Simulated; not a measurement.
## Molecular dynamics, with input and output: TiClF3

TiClF3, computed with RKS PBE/def2-SVP.

One setting was made poor on purpose. It belongs to a series of runs on one base structure; here: dynamics from the start. Figures and captions count atoms from 1; the log counts them from 0 in places.

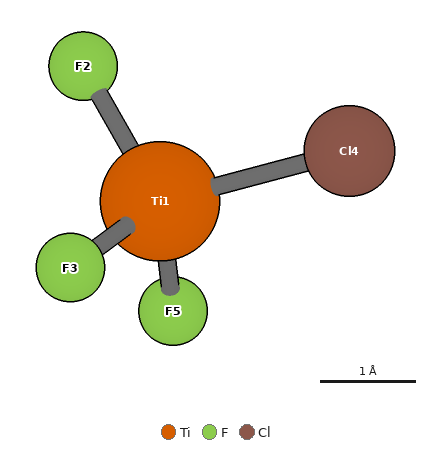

*The input geometry (ball-and-stick view, seen at a tilt; atoms are numbered from 1 in the order of the input). Sticks mark near contacts.*

Input file
```yaml
crystal:
  periodic: [false, false, false]
  atoms:
    - { symbol: Ti, position_ang: [-0.011245, 0.020144, -0.007814] }
    - { symbol: F, position_ang: [-0.005185, 0.009218, 1.732368] }
    - { symbol: F, position_ang: [1.631551, 0.009316, -0.581829] }
    - { symbol: Cl, position_ang: [-1.044487, 1.809854, -0.738614] }
    - { symbol: F, position_ang: [-0.823133, -1.407932, -0.58211] }
basis:
  gaussian: { orbitals: def2-SVP }
hamiltonian:
  xc: pbe
md:
  timestep: 6.0
  n_steps: 40
  ensemble: nve
  temperature: 2000.0
  initial_velocities: maxwell_boltzmann
  seed: 320322
```

Machine: 1 thread of Arm Neoverse V1, 24 GiB of memory available, shared host.

Launched with:
```bash
dft run input.yaml --threads 1 --pin off --max-ram 2048MiB --backend cpu --events-out ev --progress --plain --runs-dir out
```

Log
```
Engine: dft, aarch64-unknown-linux-gnu
Functional definition: PBE
  parameter kappa = 0.804
  parameter beta = 0.06672455060314922
  exchange = pbe_x(kappa = kappa, mu = beta*pi^2/3)
  correlation = pbe_c(beta = beta)
1019 factors; their error is unknown
mean field evaluation 1: about -43759.3692 eV, gradient 5.9e1 eV
mean field evaluation 2: about -43511.4033 eV, gradient 4.1e2 eV
mean field evaluation 4: about -43762.7955 eV, gradient 3.0e1 eV
mean field evaluation 8: about -43764.8904 eV, gradient 2.1e-1 eV
mean field evaluation 16: about -43764.8475 eV, gradient 3.3e-4 eV
mean field -43764.84750537 eV, -1608.3284809433 hartree, gradient 2.1e-5 eV, S^2 0.000000; 0 other end points of the search recorded, 0 dependent functions left out
the calculation of the forces begins
reference -43764.84760579 eV, -1608.3284846338 hartree; 33, 33 occupied and 58, 58 virtual orbitals, 1019 factors
md step     0: t =     0.00 fs  T =  2000.0 K  F+E_penalty+E_count = -43764.84750537 eV  E_kin = 0.775560 eV  conserved = -43764.07194538 eV  (28 SCF iters)
these checks for a lower state are left out or cut short: starts, cluster_reference, orbital_swaps, neighbouring_geometries, increment
1019 factors; their error is unknown
mean field -43764.42121007 eV, -1608.3128148799 hartree, gradient 1.4e-5 eV, S^2 0.000000; 0 other end points of the search recorded, 0 dependent functions left out
[... from here on the field's lines of each further geometry are left out, up to the last ...]
md step     1: t =     6.00 fs  T =  1100.3 K  F+E_penalty+E_count = -43764.42121007 eV  E_kin = 0.426676 eV  conserved = -43763.99453382 eV  (36 SCF iters)
md step     2: t =    12.00 fs  T =   997.1 K  F+E_penalty+E_count = -43764.38678066 eV  E_kin = 0.386658 eV  conserved = -43764.00012227 eV  (37 SCF iters)
md step     3: t =    18.00 fs  T =  1669.0 K  F+E_penalty+E_count = -43764.71470333 eV  E_kin = 0.647221 eV  conserved = -43764.06748216 eV  (34 SCF iters)
md step     4: t =    24.00 fs  T =   943.9 K  F+E_penalty+E_count = -43764.37391182 eV  E_kin = 0.366045 eV  conserved = -43764.00786700 eV  (36 SCF iters)
md step     5: t =    30.00 fs  T =   237.8 K  F+E_penalty+E_count = -43764.07428918 eV  E_kin = 0.092212 eV  conserved = -43763.98207714 eV  (33 SCF iters)
md step     6: t =    36.00 fs  T =   602.3 K  F+E_penalty+E_count = -43764.23393934 eV  E_kin = 0.233573 eV  conserved = -43764.00036679 eV  (32 SCF iters)
md step     7: t =    42.00 fs  T =  1275.1 K  F+E_penalty+E_count = -43764.55217070 eV  E_kin = 0.494467 eV  conserved = -43764.05770414 eV  (38 SCF iters)
md step     8: t =    48.00 fs  T =   627.7 K  F+E_penalty+E_count = -43764.27296004 eV  E_kin = 0.243419 eV  conserved = -43764.02954080 eV  (38 SCF iters)
md step     9: t =    54.00 fs  T =   231.0 K  F+E_penalty+E_count = -43764.04762055 eV  E_kin = 0.089581 eV  conserved = -43763.95803935 eV  (30 SCF iters)
md step    10: t =    60.00 fs  T =  1306.8 K  F+E_penalty+E_count = -43764.57429696 eV  E_kin = 0.506750 eV  conserved = -43764.06754720 eV  (33 SCF iters)
md step    11: t =    66.00 fs  T =  1212.6 K  F+E_penalty+E_count = -43764.49329900 eV  E_kin = 0.470235 eV  conserved = -43764.02306440 eV  (33 SCF iters)
md step    12: t =    72.00 fs  T =   541.6 K  F+E_penalty+E_count = -43764.19775189 eV  E_kin = 0.210039 eV  conserved = -43763.98771280 eV  (31 SCF iters)
md step    13: t =    78.00 fs  T =   661.5 K  F+E_penalty+E_count = -43764.24393853 eV  E_kin = 0.256500 eV  conserved = -43763.98743840 eV  (33 SCF iters)
md step    14: t =    84.00 fs  T =  1519.8 K  F+E_penalty+E_count = -43764.62143317 eV  E_kin = 0.589357 eV  conserved = -43764.03207587 eV  (32 SCF iters)
md step    15: t =    90.00 fs  T =  1577.8 K  F+E_penalty+E_count = -43764.67452247 eV  E_kin = 0.611843 eV  conserved = -43764.06267897 eV  (36 SCF iters)
md step    16: t =    96.00 fs  T =   747.5 K  F+E_penalty+E_count = -43764.23858794 eV  E_kin = 0.289877 eV  conserved = -43763.94871048 eV  (29 SCF iters)
md step    17: t =   102.00 fs  T =  1285.9 K  F+E_penalty+E_count = -43764.54310580 eV  E_kin = 0.498658 eV  conserved = -43764.04444790 eV  (37 SCF iters)
md step    18: t =   108.00 fs  T =  1572.7 K  F+E_penalty+E_count = -43764.65048444 eV  E_kin = 0.609846 eV  conserved = -43764.04063832 eV  (37 SCF iters)
md step    19: t =   114.00 fs  T =   879.1 K  F+E_penalty+E_count = -43764.34436631 eV  E_kin = 0.340881 eV  conserved = -43764.00348575 eV  (33 SCF iters)
md step    20: t =   120.00 fs  T =   411.9 K  F+E_penalty+E_count = -43764.14668619 eV  E_kin = 0.159736 eV  conserved = -43763.98694980 eV  (33 SCF iters)
md step    21: t =   126.00 fs  T =   785.6 K  F+E_penalty+E_count = -43764.30760155 eV  E_kin = 0.304650 eV  conserved = -43764.00295119 eV  (33 SCF iters)
md step    22: t =   132.00 fs  T =  1344.8 K  F+E_penalty+E_count = -43764.56844966 eV  E_kin = 0.521494 eV  conserved = -43764.04695588 eV  (34 SCF iters)
md step    23: t =   138.00 fs  T =   951.8 K  F+E_penalty+E_count = -43764.38833421 eV  E_kin = 0.369076 eV  conserved = -43764.01925790 eV  (33 SCF iters)
md step    24: t =   144.00 fs  T =   609.2 K  F+E_penalty+E_count = -43764.23314592 eV  E_kin = 0.236229 eV  conserved = -43763.99691697 eV  (32 SCF iters)
md step    25: t =   150.00 fs  T =  1146.7 K  F+E_penalty+E_count = -43764.46961426 eV  E_kin = 0.444685 eV  conserved = -43764.02492913 eV  (38 SCF iters)
md step    26: t =   156.00 fs  T =  1365.9 K  F+E_penalty+E_count = -43764.57325732 eV  E_kin = 0.529685 eV  conserved = -43764.04357216 eV  (35 SCF iters)
md step    27: t =   162.00 fs  T =   781.4 K  F+E_penalty+E_count = -43764.30017024 eV  E_kin = 0.303004 eV  conserved = -43763.99716646 eV  (35 SCF iters)
md step    28: t =   168.00 fs  T =   602.9 K  F+E_penalty+E_count = -43764.22218522 eV  E_kin = 0.233779 eV  conserved = -43763.98840631 eV  (33 SCF iters)
md step    29: t =   174.00 fs  T =  1167.1 K  F+E_penalty+E_count = -43764.47618113 eV  E_kin = 0.452569 eV  conserved = -43764.02361250 eV  (34 SCF iters)
md step    30: t =   180.00 fs  T =  1349.6 K  F+E_penalty+E_count = -43764.56670170 eV  E_kin = 0.523342 eV  conserved = -43764.04335945 eV  (33 SCF iters)
md step    31: t =   186.00 fs  T =   768.8 K  F+E_penalty+E_count = -43764.30942521 eV  E_kin = 0.298134 eV  conserved = -43764.01129101 eV  (31 SCF iters)
md step    32: t =   192.00 fs  T =   720.2 K  F+E_penalty+E_count = -43764.26241045 eV  E_kin = 0.279275 eV  conserved = -43763.98313561 eV  (33 SCF iters)
md step    33: t =   198.00 fs  T =  1325.8 K  F+E_penalty+E_count = -43764.57635228 eV  E_kin = 0.514122 eV  conserved = -43764.06223054 eV  (30 SCF iters)
md step    34: t =   204.00 fs  T =   876.9 K  F+E_penalty+E_count = -43764.34545353 eV  E_kin = 0.340036 eV  conserved = -43764.00541707 eV  (36 SCF iters)
md step    35: t =   210.00 fs  T =   446.3 K  F+E_penalty+E_count = -43764.15338034 eV  E_kin = 0.173050 eV  conserved = -43763.98033006 eV  (33 SCF iters)
md step    36: t =   216.00 fs  T =   983.7 K  F+E_penalty+E_count = -43764.39145552 eV  E_kin = 0.381474 eV  conserved = -43764.00998113 eV  (34 SCF iters)
md step    37: t =   222.00 fs  T =  1512.1 K  F+E_penalty+E_count = -43764.63296409 eV  E_kin = 0.586372 eV  conserved = -43764.04659208 eV  (35 SCF iters)
md step    38: t =   228.00 fs  T =  1128.9 K  F+E_penalty+E_count = -43764.45597582 eV  E_kin = 0.437769 eV  conserved = -43764.01820699 eV  (34 SCF iters)
md step    39: t =   234.00 fs  T =   986.6 K  F+E_penalty+E_count = -43764.35278896 eV  E_kin = 0.382594 eV  conserved = -43763.97019518 eV  (37 SCF iters)
the calculation of the forces begins
reference -43764.72561934 eV, -1608.3240017141 hartree; 33, 33 occupied and 58, 58 virtual orbitals, 1019 factors
1019 factors; their error is unknown
mean field evaluation 352: about -43764.7720 eV, gradient 1.3e-1 eV
mean field -43764.72551893 eV, -1608.3239980243 hartree, gradient 2.6e-5 eV, S^2 0.000000; 1 other end points of the search recorded, 0 dependent functions left out
the calculation of the forces begins
reference -43764.72561934 eV, -1608.3240017141 hartree; 33, 33 occupied and 58, 58 virtual orbitals, 1019 factors
md step    40: t =   240.00 fs  T =  1701.7 K  F+E_penalty+E_count = -43764.72551893 eV  E_kin = 0.659879 eV  conserved = -43764.06563968 eV  (30 SCF iters)
```

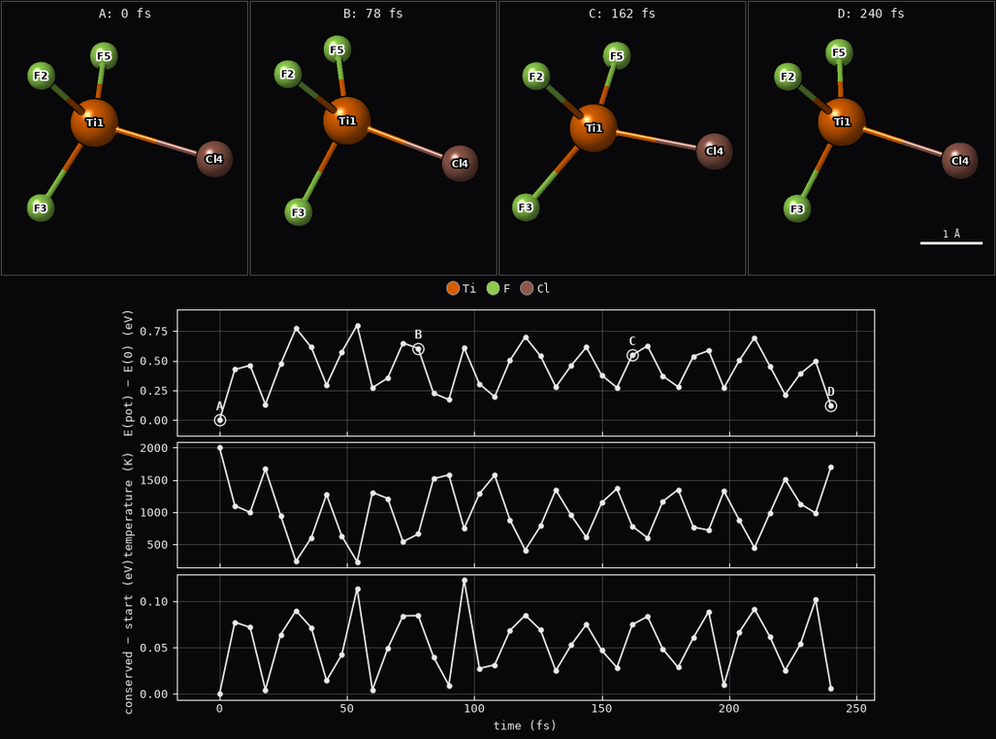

*Frames of the molecular dynamics (ball-and-stick, seen at a tilt) above the curves, on which the letters mark them.*

The trajectory kept here has 41 frames over 240 fs. The temperature starts at 2000 K, ranges from 231 to 2000 K and averages 998 K over the second half. The potential energy ends 0.122 eV above its first value. The conserved quantity stays within 0.12 eV. After an unweighted best fit of the last frame on the first, the root-mean-square displacement is 0.10 Å.

```
Total energy: -43764.72561934 eV, -1608.3240017141 hartree
Atom 0 at    -0.032002     0.017391    -0.013573 Å, force    -1.932924    -1.260797     0.270872 eV/Å
Atom 1 at    -0.000553     0.014755     1.721520 Å, force     0.108451     0.067187     0.170698 eV/Å
Atom 2 at     1.523145     0.118466    -0.651908 Å, force     1.804270    -0.002276    -0.553197 eV/Å
Atom 3 at    -1.013416     1.831358    -0.725614 Å, force    -0.295477     0.070450    -0.076731 eV/Å
Atom 4 at    -0.725036    -1.555808    -0.510930 Å, force     0.315679     1.125436     0.188359 eV/Å
Dipole moment:     0.039707     0.028563    -0.005007 e Å
```

Trajectory as extended XYZ (Å, eV, eV/Å), 18 of the 41 frames kept, from step=0 to step=40
```
5
Properties=species:S:1:pos:R:3:forces:R:3 step=0 time_fs=0.0 energy=-43764.84750 temperature=2000.0
Ti   -0.0112    0.0201   -0.0078   -0.0063   0.0108  -0.0044
F    -0.0052    0.0092    1.7324    0.0019  -0.0032  -0.0024
F     1.6316    0.0093   -0.5818   -0.0017  -0.0033   0.0026
Cl   -1.0445    1.8099   -0.7386    0.0023  -0.0040   0.0017
F    -0.8231   -1.4079   -0.5821    0.0037  -0.0002   0.0025
5
Properties=species:S:1:pos:R:3:forces:R:3 step=2 time_fs=12.0 energy=-43764.38678 temperature=997.1
Ti   -0.0664    0.0022    0.0001    0.5366   4.1248  -1.8847
F     0.0364   -0.0309    1.6457    0.0619  -0.0512   3.8056
F     1.5380    0.0003   -0.5585    1.5286   0.0367  -0.5295
Cl   -1.0198    1.8685   -0.7513   -0.1158  -0.2230   0.0631
F    -0.6783   -1.4230   -0.5151   -2.0112  -3.8873  -1.4545
5
Properties=species:S:1:pos:R:3:forces:R:3 step=5 time_fs=30.0 energy=-43764.07429 temperature=237.8
Ti   -0.1245    0.0768   -0.0352    1.2835  -4.1236   1.8013
F     0.0881   -0.0803    1.7999   -0.5771   0.5652  -2.6328
F     1.5429    0.0001   -0.5774   -0.9082   0.3665   0.1698
Cl   -0.9930    1.9460   -0.7681   -0.1809  -0.1399   0.0193
F    -0.6386   -1.7059   -0.5302    0.3828   3.3318   0.6424
5
Properties=species:S:1:pos:R:3:forces:R:3 step=7 time_fs=42.0 energy=-43764.55217 temperature=1275.1
Ti   -0.1324    0.0053   -0.0093    0.7217  -0.3770  -0.1837
F     0.0785   -0.0702    1.7249   -0.3182   0.2173  -0.3781
F     1.5050    0.0288   -0.5863   -0.2259   0.1343   0.0589
Cl   -0.9831    1.9889   -0.7776    0.1039  -1.1054   0.3854
F    -0.5895   -1.6445   -0.4938   -0.2815   1.1309   0.1175
5
Properties=species:S:1:pos:R:3:forces:R:3 step=9 time_fs=54.0 energy=-43764.04762 temperature=231.0
Ti   -0.1179   -0.0619    0.0085    0.1004   6.2163  -2.1014
F     0.0486   -0.0436    1.6480    0.1697  -0.0207   3.7408
F     1.4584    0.0679   -0.5941    1.5985  -0.0258  -0.5025
Cl   -0.9703    1.9907   -0.7729    0.0955  -1.3923   0.4614
F    -0.5734   -1.5444   -0.4625   -1.9641  -4.7775  -1.5983
5
Properties=species:S:1:pos:R:3:forces:R:3 step=12 time_fs=72.0 energy=-43764.19775 temperature=541.6
Ti   -0.0995    0.0330   -0.0322    0.7358  -3.2999   1.5842
F     0.0086   -0.0010    1.8125   -0.2188   0.1868  -2.6337
F     1.5450    0.1220   -0.6518   -0.8956  -0.1174   0.4211
Cl   -0.9463    1.9022   -0.7360   -0.3909  -0.0026  -0.0657
F    -0.7112   -1.7152   -0.5358    0.7696   3.2332   0.6940
5
Properties=species:S:1:pos:R:3:forces:R:3 step=14 time_fs=84.0 energy=-43764.62143 temperature=1519.8
Ti   -0.0727    0.0135   -0.0189    0.8607  -2.3261   0.3112
F    -0.0344    0.0403    1.7491    0.0101   0.0056  -0.8917
F     1.5642    0.1480   -0.6669   -0.7243  -0.2565   0.4549
Cl   -0.9454    1.8318   -0.7103   -0.7117   0.6462  -0.3229
F    -0.7567   -1.6018   -0.5386    0.5652   1.9308   0.4484
5
Properties=species:S:1:pos:R:3:forces:R:3 step=16 time_fs=96.0 energy=-43764.23859 temperature=747.5
Ti   -0.0189   -0.0569   -0.0006    1.3532   4.9494  -1.2722
F    -0.0777    0.0832    1.6465    0.0631  -0.0447   3.7364
F     1.5419    0.1555   -0.6534    1.6535  -0.2936  -0.4269
Cl   -0.9707    1.7834   -0.6962   -0.4487   0.1935  -0.2052
F    -0.7795   -1.3846   -0.5218   -2.6212  -4.8045  -1.8321
5
Properties=species:S:1:pos:R:3:forces:R:3 step=19 time_fs=114.0 energy=-43764.34437 temperature=879.1
Ti    0.0685   -0.0065   -0.0101   -1.6880  -1.5720   0.6913
F    -0.1209    0.1307    1.8019    0.5691  -0.3629  -2.1165
F     1.7086    0.1309   -0.6826   -0.9472  -0.2858   0.5500
Cl   -1.0355    1.7256   -0.6896    0.0648   0.1450  -0.1289
F    -1.0019   -1.4267   -0.6365    2.0013   2.0757   1.0041
5
Properties=species:S:1:pos:R:3:forces:R:3 step=21 time_fs=126.0 energy=-43764.30760 temperature=785.6
Ti    0.0681   -0.0003    0.0030   -0.0398  -1.2753  -0.3931
F    -0.1054    0.1326    1.7866    0.4389  -0.3387  -1.5879
F     1.7974    0.0912   -0.6772   -2.4303  -0.2590   1.0552
Cl   -1.0783    1.6938   -0.6919    0.1459   0.2806  -0.1026
F    -1.0256   -1.3452   -0.6554    1.8854   1.5925   1.0284
5
Properties=species:S:1:pos:R:3:forces:R:3 step=24 time_fs=144.0 energy=-43764.23315 temperature=609.2
Ti    0.0871   -0.0075   -0.0072   -0.9103   3.5649   0.1847
F    -0.0337    0.0937    1.6648    0.0559  -0.1572   2.5939
F     1.6666   -0.0031   -0.5538    2.9590  -0.1606  -1.0756
Cl   -1.1321    1.6701   -0.7032    0.1586   0.6686  -0.1712
F    -0.9139   -1.1497   -0.6101   -2.2631  -3.9157  -1.5318
5
Properties=species:S:1:pos:R:3:forces:R:3 step=26 time_fs=156.0 energy=-43764.57326 temperature=1365.9
Ti    0.0795    0.0776   -0.0205   -1.8233  -2.2435   0.7066
F     0.0231    0.0521    1.7535    0.0902   0.0222  -1.0150
F     1.7298   -0.0829   -0.5239    0.2634   0.1764  -0.2626
Cl   -1.1603    1.6843   -0.7184    0.0010   0.9132  -0.2428
F    -0.9621   -1.2692   -0.6669    1.4687   1.1317   0.8138
5
Properties=species:S:1:pos:R:3:forces:R:3 step=28 time_fs=168.0 energy=-43764.22218 temperature=602.9
Ti    0.0199    0.1070   -0.0131    1.8610  -3.4117   0.2306
F     0.0843    0.0123    1.7849   -0.2687   0.2330  -1.8117
F     1.8308   -0.1487   -0.5205   -3.0556   0.7319   0.6105
Cl   -1.1881    1.7331   -0.7426    0.0578   0.5730  -0.0760
F    -0.9222   -1.3288   -0.6752    1.4055   1.8739   1.0466
5
Properties=species:S:1:pos:R:3:forces:R:3 step=31 time_fs=186.0 energy=-43764.30942 temperature=768.8
Ti    0.0284    0.0336   -0.0018   -1.2763   4.4328  -0.4434
F     0.1415   -0.0247    1.6719   -0.1706  -0.0865   2.4374
F     1.6254   -0.1591   -0.4498    2.6430  -0.0290  -1.0681
Cl   -1.2156    1.8314   -0.7780    0.8303  -0.7966   0.4168
F    -0.7442   -1.2798   -0.5954   -2.0264  -3.5206  -1.3426
5
Properties=species:S:1:pos:R:3:forces:R:3 step=33 time_fs=198.0 energy=-43764.57635 temperature=1325.8
Ti    0.0070    0.0804   -0.0083   -2.1495  -1.1803   0.0923
F     0.1595   -0.0509    1.7314   -0.3550   0.2495  -0.3761
F     1.6199   -0.1543   -0.4684    1.3197   0.3029  -0.6858
Cl   -1.1978    1.8661   -0.7837    0.7518  -0.7806   0.3986
F    -0.7360   -1.4409   -0.6093    0.4330   1.4085   0.5710
5
Properties=species:S:1:pos:R:3:forces:R:3 step=35 time_fs=210.0 energy=-43764.15338 temperature=446.3
Ti   -0.0756    0.1029   -0.0107    3.0376  -3.4913   0.2777
F     0.1512   -0.0595    1.7761   -0.6357   0.4806  -1.8959
F     1.7260   -0.1298   -0.5411   -3.0759   0.8522   0.6586
Cl   -1.1519    1.8717   -0.7745    0.2002  -0.2955   0.1801
F    -0.7113   -1.5241   -0.5923    0.4738   2.4540   0.7794
5
Properties=species:S:1:pos:R:3:forces:R:3 step=38 time_fs=228.0 energy=-43764.45598 temperature=1128.9
Ti   -0.0466    0.0093   -0.0097   -0.7283   3.8001  -0.3441
F     0.0651   -0.0194    1.6647    0.0335  -0.0008   2.4741
F     1.5267    0.0058   -0.5737    2.5145   0.0892  -0.9200
Cl   -1.0689    1.8559   -0.7475    0.0069  -0.3325   0.0799
F    -0.6539   -1.4343   -0.5013   -1.8266  -3.5559  -1.2900
5
Properties=species:S:1:pos:R:3:forces:R:3 step=40 time_fs=240.0 energy=-43764.72552 temperature=1701.7
Ti   -0.0320    0.0174   -0.0136   -1.9329  -1.2608   0.2709
F    -0.0006    0.0148    1.7215    0.1085   0.0672   0.1707
F     1.5231    0.1185   -0.6519    1.8043  -0.0023  -0.5532
Cl   -1.0134    1.8314   -0.7256   -0.2955   0.0704  -0.0767
F    -0.7250   -1.5558   -0.5109    0.3157   1.1254   0.1884
```

Key numbers

| quantity | value |
| --- | --- |
| outcome | finished |
| mean temperature over the second half | 998 K |
| trajectory | 40 steps, 240 fs |
| ensemble | nve |
| temperature in the input | 2000.0 K |
| time step | 6.0 fs |
| potential energy (last step) | −43764.7256 eV |
| mean-field energy (last step) | −43764.7256 eV |
| largest force (length of the vector) (last step) | 2.324 eV/Å |
| wall time | 2.6 min |
| peak memory | 0.13 GiB |

A deliberately poor setting: time step. So short a trajectory is not equilibrated.
